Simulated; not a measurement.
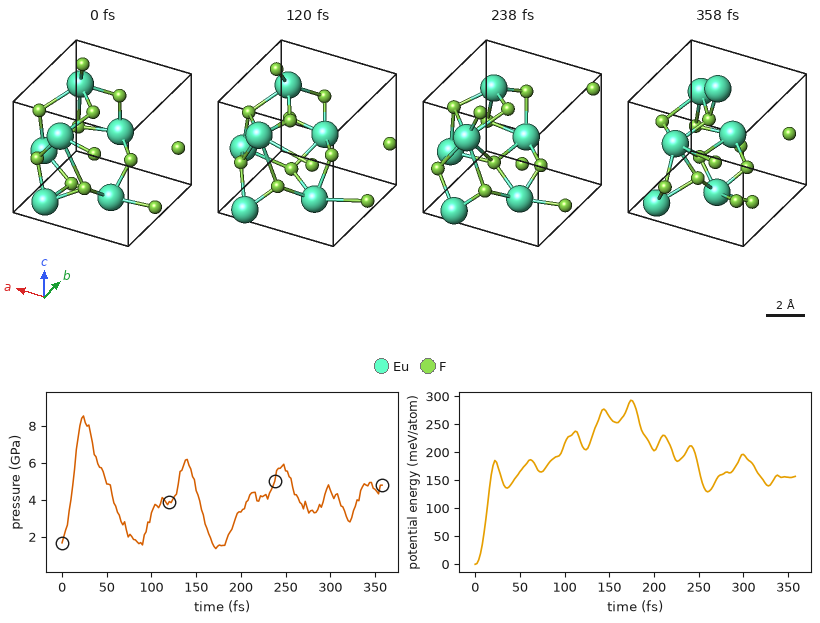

A Born-Oppenheimer molecular dynamics run of an amorphous cell of composition EuF2 (18 atoms in the cell), 358 fs long. Frames and the history of the run. A ball-and-stick model of the simulation cell, seen from a free direction. Atoms that leave the cell re-enter on the other side. Bonds to atoms that aren't drawn are left out.

Method: DFT PBEsol, scalar-relativistic, plane waves, PAW. Run with plane-wave cutoff 420 eV; k-point mesh 1 × 1 × 1; Gaussian smearing 0.1 eV; spin collinear; Langevin thermostat (NVT); set temperature 2530 K; time step 2 fs; friction 0.04 per fs.

The input:
```yaml
crystal:
  lattice:
    - [7.0464614089, 0.0, 0.0]
    - [0.0, 7.0464614089, 0.0]
    - [0.0, 0.0, 7.0464614089]
  atoms:
    - { symbol: Eu, position: [0.2674714145, 0.2178734702, 0.2318670188], spin: 7.38 }
    - { symbol: Eu, position: [0.7493277396, 0.0358174104, 0.6086823941], spin: 7.38 }
    - { symbol: Eu, position: [0.728404046, 0.5720972224, 0.9169926045], spin: 7.38 }
    - { symbol: Eu, position: [0.263174364, 0.3583077879, 0.7495618997], spin: 7.38 }
    - { symbol: Eu, position: [0.7670342157, 0.0836093417, 0.1134755381], spin: 7.38 }
    - { symbol: Eu, position: [0.9109186338, 0.5858546241, 0.3839197922], spin: 7.38 }
    - { symbol: F, position: [0.4019908484, 0.5984337039, 0.8966548787] }
    - { symbol: F, position: [0.5761588355, 0.3594131654, 0.1406619497] }
    - { symbol: F, position: [0.0070795818, 0.4433957441, 0.0982420764] }
    - { symbol: F, position: [0.0464992258, 0.8811732073, 0.3768145238] }
    - { symbol: F, position: [-0.0732855784, 0.2827028894, 0.7797547849] }
    - { symbol: F, position: [0.505497695, 0.1344073209, 0.8435696522] }
    - { symbol: F, position: [0.9137049969, 0.2256580868, 0.383356105] }
    - { symbol: F, position: [0.7104995982, 0.7612386826, 0.1873032326] }
    - { symbol: F, position: [0.5245486756, 0.0615396828, 0.3641914503] }
    - { symbol: F, position: [0.686961117, 0.6979493273, 0.6062733835] }
    - { symbol: F, position: [0.8781489944, 0.8816392569, 0.877468511] }
    - { symbol: F, position: [0.2288682087, 0.4622920372, 0.4468942377] }
basis:
  ecutwfc: 420
kpoints:
  mp_grid: { grid: [1, 1, 1] }
hamiltonian:
  xc: pbesol
scf:
  occupations: { method: gaussian, width: 0.1 }
  lower_state_search: "off"
  convergence: { dr2_threshold: 1.0e-06 }
output:
  forces: true
  stress: true
  eigenvalues: true
  populations: true
magnetization:
  spin_polarized: true
md:
  timestep: 2.0
  n_steps: 179
  ensemble: nvt_langevin
  friction: 0.04
  temperature: 2530
  initial_velocities: maxwell_boltzmann
  seed: 276163
```

Command:
```bash
dft run input.yaml --threads 8 --pin off --max-ram 14336MiB --backend cpu --events-out ev --progress --plain --runs-dir out
```

**Describe the run.**

In the second half of the run the atoms are, in the root-mean-square, this far from where they began (common drift taken out): F 0.94 Å, Eu 0.45 Å. Against the typical shortest distance between atoms in the first frame, about 2.3 Å these are large excursions, but over 358 fs one can't yet tell strong vibration from the start of diffusion. The mean temperature in the second half is 2480 K (standard deviation 265 K). The potential energy in the second half lies on average 181 meV per atom above the first frame. The mean pressure there is 4.0 GPa.

Limits of the set-up: the periodic images lie only 7.0 Å apart, so the values are limited by the cell's size; 4f states are treated without a Hubbard U.

The run took 7.8 min on 8 threads of Arm Neoverse V2, on a shared host, peak memory 0.71 GiB.
